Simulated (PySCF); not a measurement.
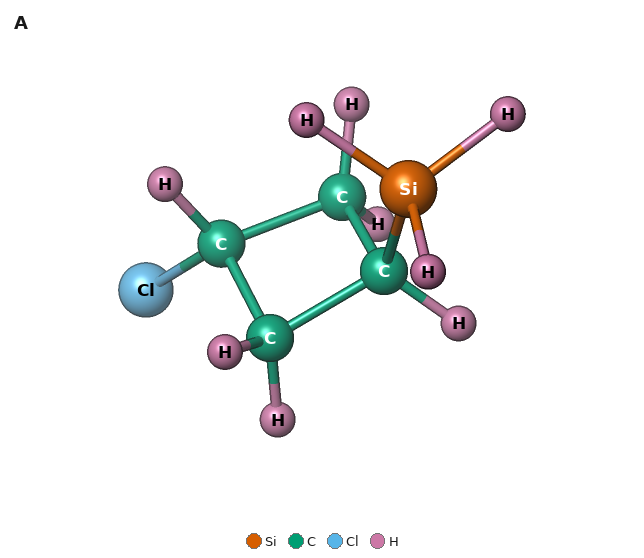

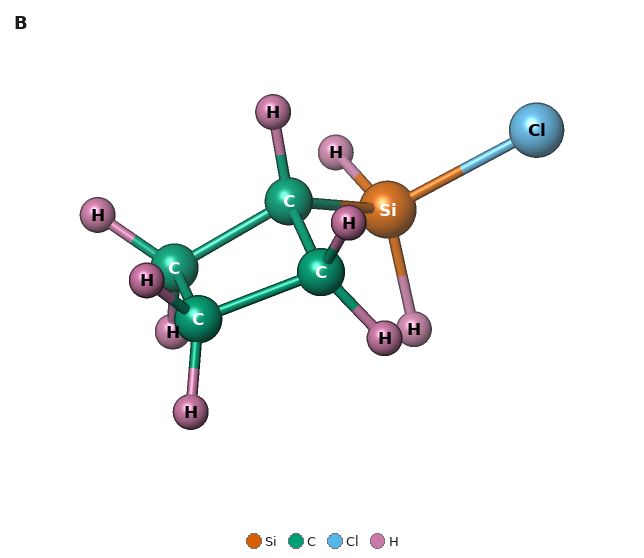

2 stationary structures of one formula. Geometries: GFN2-xTB. Electronic energies: CAM-B3LYP/def2-SVPD (PySCF 2.14.0), without zero-point energy. No frequency run is at hand to confirm each as a minimum. Each is one conformer, not always the lowest.

**How are they related?**

They are constitutional isomers of C4H9ClSi: A `[SiH3][C@H]1C[C@H](Cl)C1`, B `Cl[SiH2]C1CCC1`.

**Which structure is the most stable?**

B is lowest; A lies 32.5 kcal/mol above it.

The geometry is semi-empirical. Around Si such bond lengths and angles can be off by a tenth of an ångström or more and by several degrees, and values that hang on the shape move with them.

Run times: of two timed runs behind this (TDDFT CAM-B3LYP/def2-SVPD; inputs of 15 atoms), the shorter took 74 s of wall time and the longer 81 s, on one thread of Arm Neoverse N1. The hosts were shared with other jobs, which can slow a run.
